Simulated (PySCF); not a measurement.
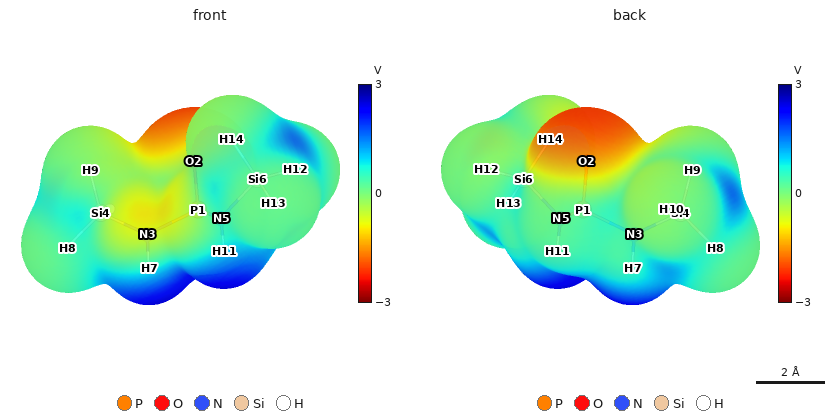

Figure. H8N2OPSi2 (SMILES O=[P](N[SiH3])N[SiH3]) (doublet). The electrostatic potential painted on the density surface at 0.002 e/bohr³, seen from the front and from behind; red is negative and blue positive.

Geometry: GFN2-xTB.

These are results of UKS B3LYP, pcH-1 on H N O P Si, non-relativistic, mean-field spin-orbit, GIAO in PySCF, not measurements.

```xyz
14

P     0.0122    0.1747   -0.8203
O    -1.3420    0.7149   -0.6736
N     0.0985   -1.4340   -0.2986
Si   -1.3058   -2.4651   -0.3780
N     1.1027    0.9414    0.2241
Si    0.8331    2.5887    0.7291
H     1.0159   -1.8348   -0.3996
H    -0.7344   -3.7672   -0.0240
H    -2.2536   -1.9694    0.6105
H    -1.8745   -2.4885   -1.7265
H     2.0438    0.5960    0.1374
H     0.6620    3.4775   -0.4215
H     2.0782    2.8844    1.4432
H    -0.3360    2.5814    1.5977
```

Describe the electrostatic potential map.

The most negative region (about −2.1 V) lies over O2, the most positive (about +2.4 V) over P1, H7 and H11. O2 is a likely acceptor of a hydrogen bond.

Time and hardware: the PySCF run behind this (14 atoms in its input) took 74 s (wall time) on one thread of Arm Neoverse V1, with a peak memory of 1 GiB. The host was shared with other jobs, which can slow a run.
